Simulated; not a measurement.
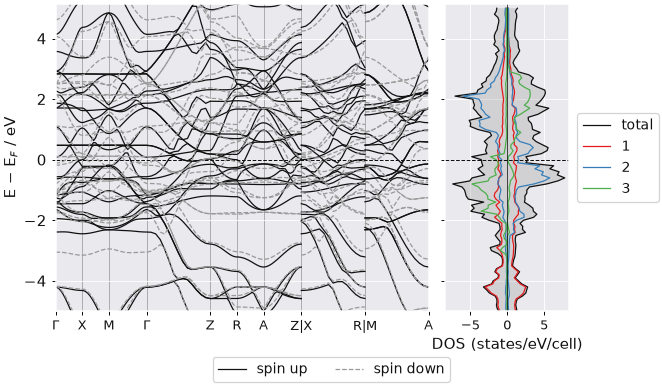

Band structure and density of states. Energies are counted from the Fermi level. The partial curves are projected on Löwdin-orthogonalised atomic shells. Spin-down states are drawn negative.

System: V2MoS4, space group P4/mmm (No. 123), 7 atoms in the cell; a = 7.54 Å, b = 7.54 Å, c = 3.16 Å, α = 90.00°, β = 90.00°, γ = 90.00°.

Method: DFT PBE, scalar-relativistic, plane waves, PAW, spin-polarised, 6×6×12 k mesh, 420 eV cutoff.

Question: Assign each number in the legend. The candidates: Mo, S, V.

Answer: 1 is S; 2 is V; 3 is Mo.

Question: Does this material conduct, going by its bands?

Answer: A metal: bands cross the Fermi level along this path.

The structure is an invented one, so it need not be a known or stable phase.

The run behind this (7 atoms in its input, 3 SCF iterations) needed 4.3 min of wall time on one thread of Intel Xeon at 2.7 GHz, with a peak memory of 1.2 GiB. The host was shared with other jobs. The program was a development build.
